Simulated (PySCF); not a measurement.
Excited-state calculation of C4H10GeSi

C4H10GeSi, SMILES C[SiH](C)C#[C][GeH3], computed with TDA PBE0/def2-SVPD, vertical, IEF-PCM acetone (non-equilibrium linear response), core orbitals frozen in the response (PySCF 2.14.0).

The geometry comes from this level: GFN2-xTB. It belongs to a series of runs on one base structure; here: solvent acetone; PBE0/def2-SVPD; 6 states, TDA.

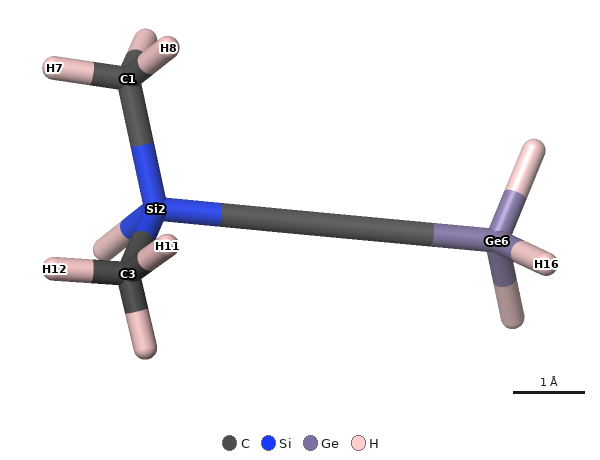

**Figure 1.** The structure (stick view, seen at a tilt; atoms are numbered from 1 in the order of the input). Sticks mark near contacts. Bond lengths as drawn: C–C 1.21 Å, C–Ge 1.89 Å, C–H 1.09 Å, C–Si 1.86 to 1.90 Å, Ge–H 1.49 Å and H–Si 1.47 Å.

**Input**
```
{"job": {"kind": "uv", "xc": "PBE0", "basis": "def2-SVPD", "solvent": "acetone", "nstates": 6, "ntriplets": 5, "tda": true}, "charge": 0, "multiplicity": 1}
C     -1.404639     0.691332    -1.919937
Si    -1.215769    -0.418439    -0.387431
C     -2.218402     0.286194     1.066590
C      0.578567    -0.443662     0.097635
C      1.748433    -0.456445     0.412983
Ge     3.574058    -0.474469     0.906318
H     -2.440501     0.742796    -2.243801
H     -1.071363     1.705804    -1.718612
H     -0.817981     0.313746    -2.752012
H     -1.623247    -1.801747    -0.687144
H     -1.900602     1.295127     1.315152
H     -3.278801     0.323028     0.832667
H     -2.098946    -0.322687     1.957695
H      3.955358    -1.841965     1.365994
H      4.410079    -0.092755    -0.269463
H      3.796158     0.503087     2.011953
```

The first line tells a small driver script what to run in PySCF; the rest is the geometry in Å.

Hardware: 1 CPU thread, shared host.

Launch command:
```bash
OMP_NUM_THREADS=1 python <driver script> task.json out
```

**What the program printed**
```
coarse grid: 59272 points
cycle   1  E = -2523.7860957491  dE = -3.367e-01  |g| = 6.001e-01  |ddm| = 6.821e+00
cycle   2  E = -2523.7730468937  dE =  1.305e-02  |g| = 6.495e-01  |ddm| = 1.963e+00
cycle   3  E = -2523.8591359550  dE = -8.609e-02  |g| = 5.503e-02  |ddm| = 1.024e+00
cycle   4  E = -2523.8592266247  dE = -9.067e-05  |g| = 5.174e-02  |ddm| = 2.131e-01
cycle   5  E = -2523.8599180149  dE = -6.914e-04  |g| = 4.280e-03  |ddm| = 9.342e-02
cycle   6  E = -2523.8599216365  dE = -3.622e-06  |g| = 1.259e-03  |ddm| = 1.849e-02
final grid: 123520 points
cycle   7  E = -2523.8599208321  dE =  1.827e-08  |g| = 1.386e-03  |ddm| = 7.657e-03
cycle   8  E = -2523.8599205535  dE =  2.786e-07  |g| = 1.748e-03  |ddm| = 4.704e-03
cycle   9  E = -2523.8599211688  dE = -6.152e-07  |g| = 4.262e-04  |ddm| = 3.111e-03
cycle  10  E = -2523.8599212153  dE = -4.658e-08  |g| = 2.308e-05  |ddm| = 8.039e-04
cycle  11  E = -2523.8599212155  dE = -1.478e-10  |g| = 4.827e-06  |ddm| = 5.363e-05
```

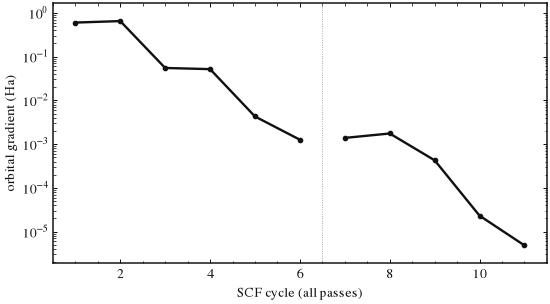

**Figure 2.** Convergence of the self-consistent field: orbital gradient against the SCF cycle. The dotted line marks the change from a coarse to the final integration grid. The first 6 cycles use a coarse grid, the final grid takes over at cycle 7, and the field converges after 11 cycles in all.

```
converged SCF energy = -2523.8599212155

Static polarisability (au): isotropic 139.516, principal 117.610 124.814 176.123

Singlet excitations
state   eV       nm        f      main configurations
  1   5.8550    211.8   0.00002   H->L 0.54, H-1->L+1 0.39
  2   6.0675    204.3   0.00256   H->L+1 0.48, H-1->L 0.47
  3   6.0708    204.2   0.00476   H-1->L+1 0.56, H->L 0.39
  4   7.2751    170.4   0.00579   H->L+2 0.94
  5   7.3050    169.7   0.07140   H-1->L+2 0.89
  6   7.4772    165.8   1.04108   H->L+1 0.32, H-2->L+1 0.27, H-1->L 0.23

Triplet excitations (Tamm-Dancoff, eV): 4.7835 5.2235 5.2236 5.8511 7.1649
```

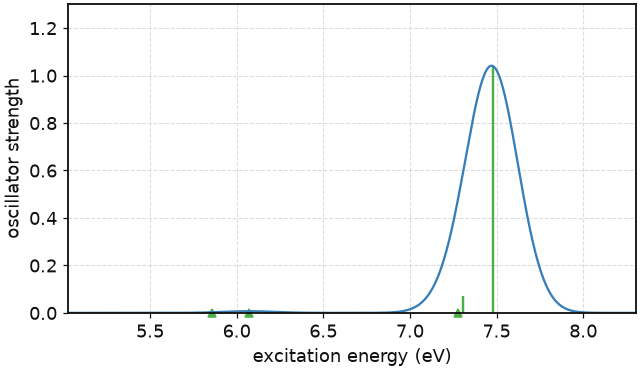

**Figure 3.** Computed excitations as sticks (degenerate states added up, dark ones marked on the axis), with a Gaussian envelope of 0.35 eV full width at half maximum, scaled to the tallest. Of the 6 states the lowest lies at 5.86 eV (f = 0.000); the strongest line is at 7.48 eV, or 166 nm (f = 1.041).

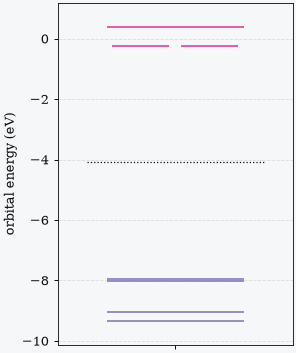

**Figure 4.** Orbital energies near the frontier; the dotted line parts filled from empty levels, and levels within 0.02 eV of each other stand side by side. Highest filled −7.95 eV, lowest empty −0.24 eV, 7.71 eV apart.

**Summary**

```csv
quantity,value
outcome,converged
total energy,−2523.859921 hartree
HOMO,−7.95 eV
LUMO,−0.24 eV
dipole moment,0.83 D
mean polarisability,139.52 a.u.
lowest singlet excitation,5.86 eV
wall time,27 s
peak memory,1 GiB
```

**Remarks**

Settings chosen away from the usual ones: solvent acetone; PBE0/def2-SVPD; 6 states, TDA. Spin–orbit coupling is left out, which matters for the heavy atoms.

Hardware used: one thread of AMD EPYC 7B13. The machine was shared with other jobs.
